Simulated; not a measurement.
Input

```
crystal:
  periodic: [false, false, false]
  atoms:
    - {symbol: Ni, position_ang: [-0.003420, -0.000016, -0.002420]}
    - {symbol: Cl, position_ang: [2.222206, 0.010096, 0.016340]}
    - {symbol: N, position_ang: [-0.011682, 2.061161, -0.000276]}
    - {symbol: C, position_ang: [-0.013458, 3.213510, -0.001415]}
    - {symbol: C, position_ang: [-0.014845, 4.667405, -0.003731]}
    - {symbol: H, position_ang: [-0.127886, 5.042019, 1.024744]}
    - {symbol: H, position_ang: [-0.851313, 5.041920, -0.612636]}
    - {symbol: H, position_ang: [0.931782, 5.044533, -0.418882]}
    - {symbol: Cl, position_ang: [-2.228847, -0.010130, -0.020302]}
    - {symbol: N, position_ang: [0.006150, -2.061187, -0.003824]}
    - {symbol: C, position_ang: [0.011671, -3.213519, 0.000068]}
    - {symbol: C, position_ang: [0.018768, -4.667386, 0.006025]}
    - {symbol: H, position_ang: [-0.024350, -5.044911, -1.026684]}
    - {symbol: H, position_ang: [-0.853361, -5.045762, 0.560035]}
    - {symbol: H, position_ang: [0.938585, -5.037745, 0.482948]}
basis:
  gaussian: {orbitals: def2-TZVP, initial_orbitals: start.molden}
magnetization: {spin_polarized: true, initial_magnetization: 2}
hamiltonian: {xc: pbe0, dispersion: d4}
scf: {omitted_lower_state_checks: [starts]}
output: {orbitals: {seedname: orbitals}}
```

Command:

```sh
dft run in.yaml --threads 4 --pin off --events-out ev --progress --plain --max-ram 8704MiB
```

Geometry: B3LYP-D4/def2-SVP.

Computed with UKS PBE0-D4/def2-TZVP.

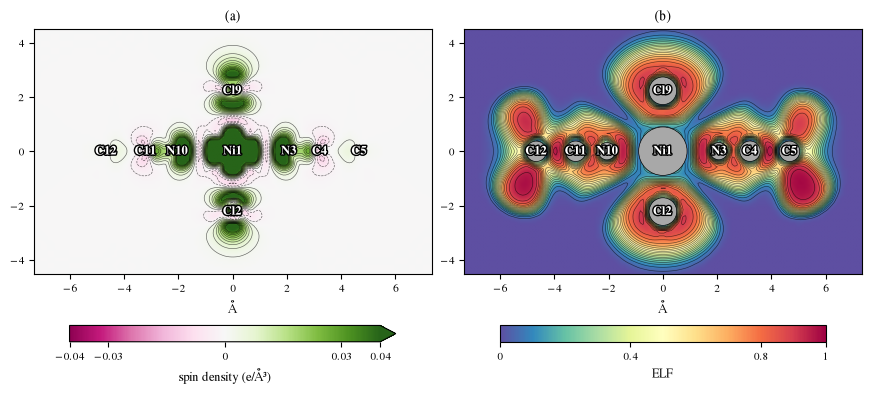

C4H6Cl2N2Ni (trans-NiCl2(NCMe)2) (triplet). (a) spin density (α minus β); (b) ELF on the plane of atoms Cl9, Ni1 and N10. Grey discs cover the atomic cores in the ELF map.

Q: What does the map show?

A: Atoms in the plane: Ni, Cl, N and C. C–N (1.15 Å): the ELF peaks at about 0.85 between the atoms (a short, multiple covalent bond). C–C (1.45 Å): the ELF peaks at about 0.95 between the atoms: localised, covalent bonding. Ni–N (2.06 Å): the ELF peaks at about 0.95 in the valence shell of N, 0.6 Å from its nucleus, and is about 0.20 at the midpoint. Ni–Cl (2.23 Å): the ELF peaks at about 0.85 in the valence shell of Cl, 0.9 Å from its nucleus, and is about 0.40 at the midpoint. The unpaired spin (2 electrons) lies mostly on Ni1 (about 1.7), Cl2 (about 0.1) and Cl9 (about 0.1), in electrons by Hirshfeld's partition.

Time and hardware: the PBE0-D4/def2-TZVP single point behind this (15 atoms in its input) needed 40 s of wall time on 4 threads of Intel Xeon 6975P-C. The host was shared, so the time is rough. The program was a development build.
